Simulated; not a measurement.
# GaP: electron bands

A single layer of GaP with a hexagonal cell, 0.4 Å from its lowest to its highest nuclei, with a = 3.858 Å in the plane. The plot shows bands taken from a PBEsol calculation by the program (a plane-wave cutoff of 420 eV and 6 × 6 × 1 k-points). Dots are the computed points. Zero is the top of the valence band.

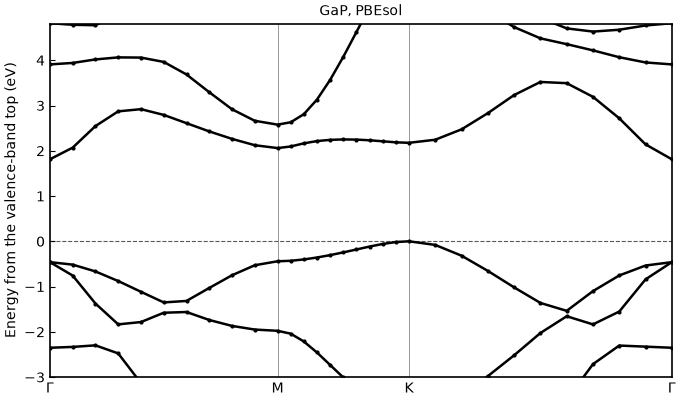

**Where on the path does the valence band peak?** At K.

**Where is the bottom of the conduction band?** At Γ.

**Is the gap on this path direct, and how large is it?** Indirect, 1.81 eV; the smallest vertical gap is 2.18 eV.

PBEsol as a rule gives too small a gap, so the measured one is probably larger.

Cost of the run (SCF and bands, PBEsol, GaP, 2 atoms, k-mesh 6×6×1, cutoff 420 eV): 3.1 s of wall time on 4 threads of Arm Neoverse V1, shared host.
